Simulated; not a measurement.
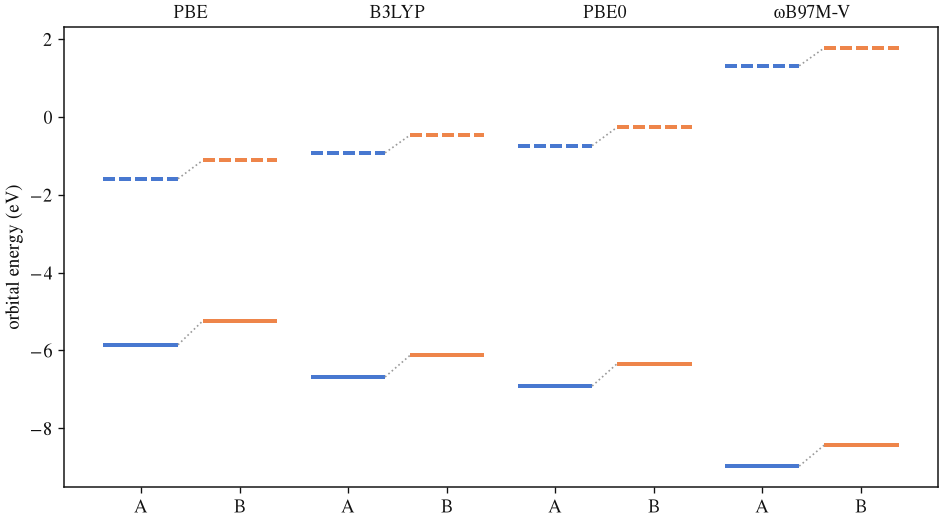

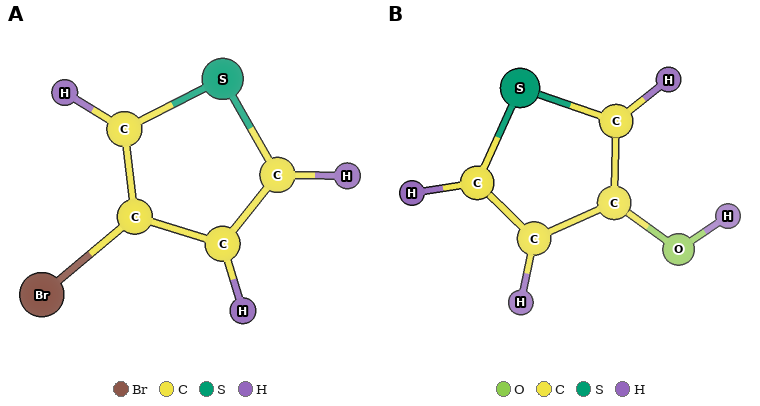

One change: A, C₄H₃BrS (SMILES Brc1ccsc1), becomes B, C₄H₄OS (SMILES Oc1ccsc1). Br on C is replaced by OH. HOMO (solid) and LUMO (dashed) computed in def2-TZVPP at PBE0-D4/def2-TZVP geometries, both minima by their frequencies, gas phase. Empty levels above zero depend strongly on the basis.

Q: What does the change do to HOMO and LUMO?

A: PBE: the HOMO rises by 0.62 eV, the LUMO rises by 0.47 eV, and the separation goes from 4.27 to 4.12 eV. B3LYP: the HOMO rises by 0.55 eV, the LUMO rises by 0.45 eV, and the separation goes from 5.76 to 5.66 eV. PBE0: the HOMO rises by 0.57 eV, the LUMO rises by 0.47 eV, and the separation goes from 6.18 to 6.07 eV. ωB97M-V: the HOMO rises by 0.54 eV, the LUMO rises by 0.46 eV, and the separation goes from 10.28 to 10.20 eV.

Q: Do the functionals agree on the effect?

A: They agree on the direction for both levels; the HOMO shift lies between 0.54 and 0.62 eV and the LUMO shift between 0.45 and 0.47 eV, while the separations themselves differ by up to 6.1 eV between functionals.
